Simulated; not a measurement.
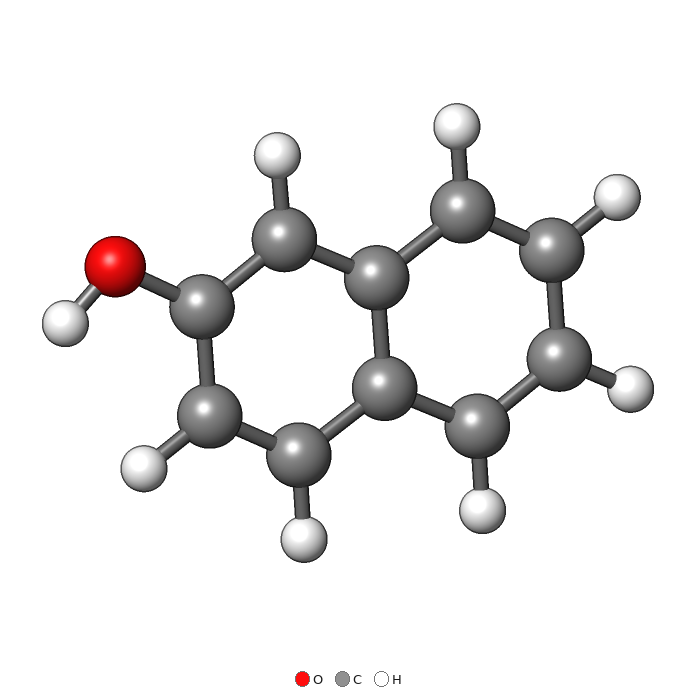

The computed structure is the end point of a PBE-D4/def2-SVP optimisation. No frequency run is at hand to confirm it as a minimum.

Give the structural formula.

SMILES: Oc1ccc2ccccc2c1

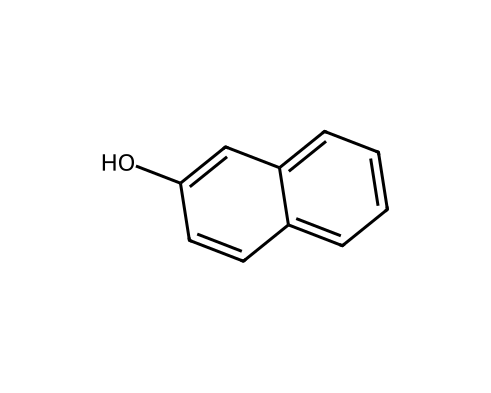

Cost: the run behind this (19 atoms in its input) took 22 s of wall time on one NVIDIA H100 GPU, with 4 threads of AMD EPYC 7R13. The host and GPU were shared, so the time is rough. The program was a development build.
